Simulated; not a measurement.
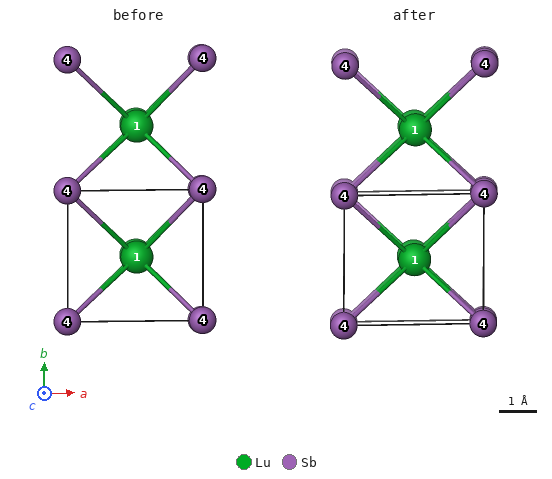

The structure of solid LuSb (a generated structure, set up in P1) (coarse preliminary run) before (left) and after (right) a relaxation, at one scale.

Style: ball-and-stick. Shown: the cell of the calculation, repeated 1 × 2 × 1 with one cell outlined, along the c axis.

Computed with DFT PBE, scalar-relativistic, plane waves, PAW.

Input
```yaml
crystal:
  lattice:
    - [-3.7459210469, -0.0041153171, -0.0197661895]
    - [-0.0197661895, 0.0686958002, -3.6275793381]
    - [-0.0082306343, -7.4965453114, 0.1373916004]
  atoms:
    - { symbol: Lu, position: [0.5108996364, 0.4895866559, 0.7512618461] }
    - { symbol: Lu, position: [0.5037704549, 0.5039004634, 0.2492564811] }
    - { symbol: Sb, position: [-0.0118825838, 1.0052833609, 0.4960697032] }
    - { symbol: Sb, position: [-0.0027875074, 0.0012295197, 0.0034119696] }
basis:
  ecutwfc: 420
kpoints:
  mp_grid: { grid: [6, 6, 4] }
hamiltonian:
  xc: pbe
scf:
  occupations: { method: gaussian, width: 0.2 }
  lower_state_search: "off"
output:
  forces: true
  stress: true
  eigenvalues: true
relax:
  adjacent_minimum: "off"
  f_tol: 0.025
  max_steps: 60
  cell: { stress_tol: 0.25 }
```

Command:
```bash
dft run input.yaml --threads 1 --pin off --max-ram 2560MiB --backend cpu --events-out ev --progress --plain --runs-dir out
```

What changed between the two?

The run was cut off at its time limit before the relaxation converged, so the last structure is only a point on the way. The atom that moves furthest relative to the cell is Sb3 (0.063 Å along [3 −1 2]). By element the largest moves are Sb 0.063 Å, Lu 0.031 Å. The volume changes by +4.9 %, with a 3.746 → 3.864 Å (+3.2 %), b 3.628 → 3.600 Å (−0.8 %), c 7.498 → 7.694 Å (+2.6 %), α 92.1° → 93.8°, γ 89.4° → 88.8°. Among the contacts that change: Lu2–Sb3 3.191 → 3.335 Å, Lu2–Sb4 3.221 → 3.364 Å, Lu2–Sb3 (another image) 3.277 → 3.365 Å, Lu2–Sb3 (another image) 3.140 → 3.224 Å. The space group stays P1 (No. 1). After 1 geometry step the energy has fallen by 21.6 meV per atom. The largest force component goes from 0.17 to 0.12 eV/Å. The pressure goes from 1.96 to −1.36 GPa. The run took 3.3 min on 1 thread of Arm Neoverse V1 (shared host), peak memory 0.55 GiB.
